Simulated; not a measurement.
# Calculations on ZnH₂OBrCl

### Relaxation

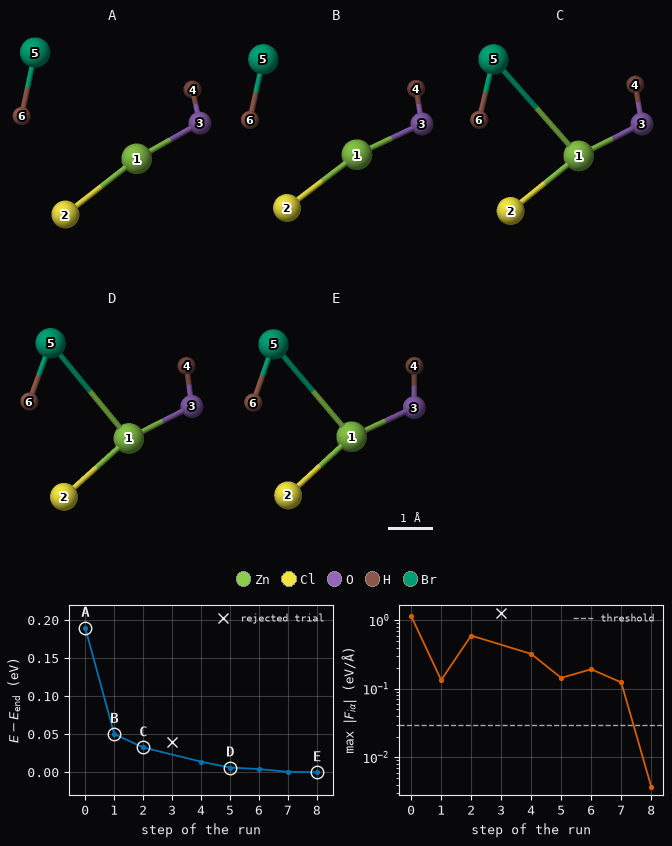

Frames of a relaxation of ZnH₂OBrCl, marked on the history of the run. Style: ball-and-stick. Shown at a tilt.

The run was meant to prepare an end point of a later path (reaction) calculation, from a guessed geometry; whether the relaxed structure still is that end point isn't judged here.

All numbers below come from an electronic-structure code, RKS PBE0-D4/def2-SVP.

Input
```yaml
crystal:
  periodic: [false, false, false]
  atoms:
    - { symbol: Zn, position_ang: [0.361286, -0.015283, 0.061618] }
    - { symbol: Cl, position_ang: [0.513047, 0.18277, 2.252975] }
    - { symbol: O, position_ang: [0.455579, -0.04756, -1.701961] }
    - { symbol: H, position_ang: [-0.006397, -0.792235, -2.107035] }
    - { symbol: Br, position_ang: [-3.052347, -0.640789, 1.076184] }
    - { symbol: H, position_ang: [-1.997267, -0.326404, 2.097919] }
basis:
  gaussian: { orbitals: def2-SVP }
hamiltonian:
  xc: pbe0
  dispersion: d4
relax:
  f_tol: 0.03
  max_steps: 50
```

Run as
```bash
dft run input.yaml --threads 2 --pin off --max-ram 3072MiB --backend cpu --events-out ev --progress --plain --runs-dir out
```

What happens along the run?

Answer. After 7 accepted moves (8 points after the start) the energy has fallen by 0.190 eV. Largest force component: 1.2 eV/Å at the start, 0.0037 eV/Å at the end. The line search rejected the trial step at point 3 of the run, counted from 0. The atom that moves furthest after the best rigid fit is Br5 (0.47 Å). Largest moves by element: Br 0.47 Å, H 0.37 Å, O 0.28 Å, Zn 0.24 Å, Cl 0.14 Å. Some distances before and after: Zn1–Br5 3.616 → 2.947 Å, Zn1–Cl2 2.206 → 2.147 Å, Br5–H6 1.502 → 1.446 Å, Zn1–O3 1.766 → 1.773 Å. Bond angles that change, for instance: Cl2–Zn1–O3 171.9° → 163.3°. The run took 29 s on 2 threads of Arm Neoverse V2, with other jobs on the host, peak memory 0.26 GiB. From step 0 to 1: Br5 moves most (0.19 Å), energy −0.140 eV. From step 1 to 2: H4 moves most (0.19 Å), energy −0.018 eV. From step 2 to 5: Br5 moves most (0.15 Å), energy −0.026 eV. From step 5 to 8: H4 moves most (0.12 Å), energy −0.006 eV.

Limits of the set-up: the start holds two separate molecules, 2.6 Å apart at their closest, whose relative position is a soft coordinate.

### Relaxation

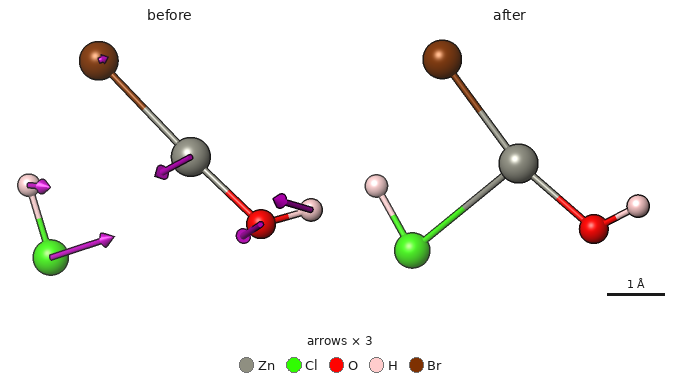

The structure of ZnH₂OBrCl before (left) and after (right) a relaxation, at one scale. The purple arrows give the displacements, magnified 3 times.

Style: ball-and-stick. Shown at a tilt.

The run was meant to prepare an end point of a later path (reaction) calculation, from a guessed geometry; whether the relaxed structure still is that end point isn't judged here.

These are results of RKS PBE0-D4/def2-SVP, not measurements. (no spin polarisation; force threshold 0.03 eV/Å; at most 50 steps)

Describe what moved and what it gained.

The energy falls by 0.253 eV in 7 accepted moves (10 points after the start). The largest force component goes from 1.2 to 0.0037 eV/Å. The line search rejected the trial steps at points 4, 8, 9 of the run, counted from 0. The forces were under the threshold at step 7 (counted from 0), but the run went on from there. The largest move after the best rigid fit is that of the Cl atom, 0.46 Å. Largest moves by element: Cl 0.46 Å, O 0.45 Å, H 0.37 Å, Zn 0.35 Å, Br 0.07 Å. Some distances before and after: Cl–Zn 3.434 → 2.666 Å, Br–Zn 2.379 → 2.278 Å, Cl–H 1.334 → 1.299 Å, O–Zn 1.772 → 1.780 Å. New bonds form, among them: Cl–Zn (3.43 → 2.67 Å). Bond angles that change, for instance: O–Zn–Br 174.3° → 166.1°.

Limits of the set-up: the start holds two separate molecules, 2.7 Å apart at their closest, whose relative position is a soft coordinate.

### Path

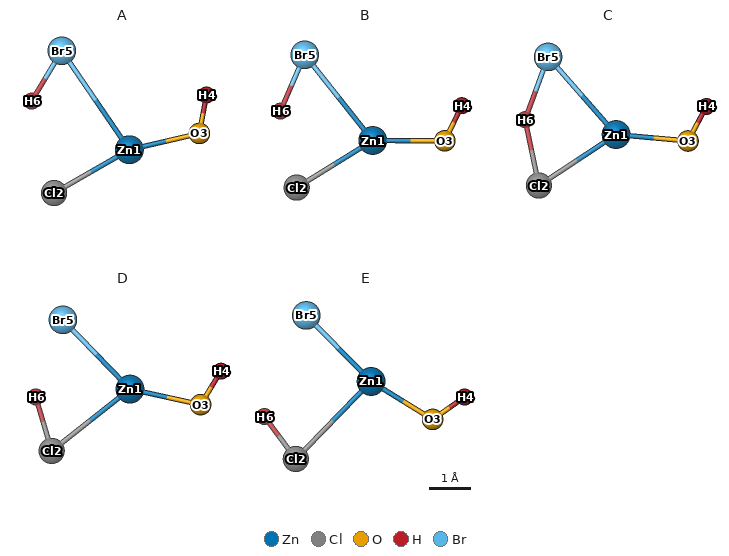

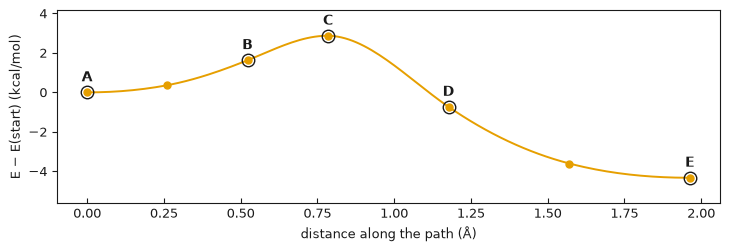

NEB run on ZnH2OBrCl. Images are numbered from 0 (start) to 6 (end). Frames A to E are images 0, 2, 3, 4, 6. A ball-and-stick model, seen face on.

These are results of RKS PBE0-D4/def2-SVP, not measurements.

Input file:
```yaml
crystal:
  periodic: [false, false, false]
  atoms:
    - { symbol: Zn, position_ang: [0.168727, -0.096526, 0.187032] }
    - { symbol: Cl, position_ang: [0.39871, 0.271824, 2.289414] }
    - { symbol: O, position_ang: [0.480609, -0.280883, -1.549062] }
    - { symbol: H, position_ang: [-0.290735, -0.5613, -2.051916] }
    - { symbol: Br, position_ang: [-2.649104, -0.669405, 0.833777] }
    - { symbol: H, position_ang: [-1.834304, -0.30321, 1.970455] }
basis:
  gaussian: { orbitals: def2-SVP }
hamiltonian:
  xc: pbe0
  dispersion: d4
neb:
  order_check: false
  images: 5
  f_tol: 0.05
  max_iterations: 60
  final_atoms:
    - { symbol: Zn, position_ang: [-0.85453625, -0.39828168, -0.21157161] }
    - { symbol: Cl, position_ang: [0.1907191, 0.20285102, 2.16634419] }
    - { symbol: O, position_ang: [0.54030719, -0.23322702, -1.30502172] }
    - { symbol: H, position_ang: [0.33527568, -0.43830715, -2.22277014] }
    - { symbol: Br, position_ang: [-2.90343736, -0.74314534, 0.72143663] }
    - { symbol: H, position_ang: [-1.03442535, -0.02938983, 2.53128265] }
  initial_path:
    images:
      - { positions_ang: [[0.168727, -0.096526, 0.187032], [0.39871, 0.271824, 2.289414], [0.480609, -0.280883, -1.549062], [-0.290735, -0.5613, -2.051916], [-2.649104, -0.669405, 0.833777], [-1.834304, -0.30321, 1.970455]] }
      - { positions_ang: [[0.11112592, -0.06310167, 0.12292748], [0.26655937, 0.19413971, 2.38776729], [0.31758799, -0.19407496, -1.63107885], [-0.10828076, -0.6872524, -2.07476672], [-2.61138377, -0.60502677, 0.844246], [-1.70170576, -0.28418391, 2.0306048]] }
      - { positions_ang: [[0.05352485, -0.02967734, 0.05882296], [0.13440875, 0.11645542, 2.48612058], [0.15456698, -0.10726691, -1.71309569], [0.07417349, -0.8132048, -2.09761745], [-2.57366354, -0.54064854, 0.854715], [-1.56910752, -0.26515782, 2.0907546]] }
      - { positions_ang: [[-0.00407623, 0.003747, -0.00528157], [0.00225812, 0.03877113, 2.58447386], [-0.00845403, -0.02045887, -1.79511254], [0.25662773, -0.93915721, -2.12046817], [-2.53594331, -0.47627032, 0.865184], [-1.43650929, -0.24613173, 2.1509044]] }
      - { positions_ang: [[-0.28756291, -0.13026256, -0.07404491], [0.06507845, 0.09346443, 2.44509731], [0.17446638, -0.09138159, -1.63174893], [0.28284371, -0.77220719, -2.15456883], [-2.65844133, -0.56522866, 0.81726821], [-1.30248131, -0.17388443, 2.27769715]] }
      - { positions_ang: [[-0.57104958, -0.26427212, -0.14280826], [0.12789877, 0.14815772, 2.30572075], [0.35738678, -0.1623043, -1.46838532], [0.3090597, -0.60525717, -2.18866949], [-2.78093935, -0.654187, 0.76935242], [-1.16845333, -0.10163713, 2.4044899]] }
      - { positions_ang: [[-0.85453625, -0.39828168, -0.21157161], [0.1907191, 0.20285102, 2.16634419], [0.54030719, -0.23322702, -1.30502172], [0.33527568, -0.43830715, -2.22277014], [-2.90343736, -0.74314534, 0.72143663], [-1.03442535, -0.02938983, 2.53128265]] }
```

Command:
```bash
dft run input.yaml --threads 2 --pin off --max-ram 3072MiB --backend cpu --events-out ev --progress --plain --runs-dir out
```

What happens along the path, and what is the barrier?

A hydrogen atom shifts from one atom to another. Breaking: Br5–H6 (1.45 → 1.65 at the top → 2.70 Å). Forming: Cl2–H6 (2.33 → 1.66 at the top → 1.30 Å). Forward barrier 2.9 kcal/mol, backward barrier 7.2 kcal/mol, with image 3 at the top; the reaction energy is −4.3 kcal/mol. The band converged in 13 iterations. The largest component of the band force went from 13 to 0.024 eV/Å. The climbing image converged on the top of the path. Its vibrational analysis gives one imaginary mode (292i cm⁻¹), as a transition state must have.

The run took 3.3 min on 2 threads of Arm Neoverse V2, on a shared host, peak memory 0.28 GiB.
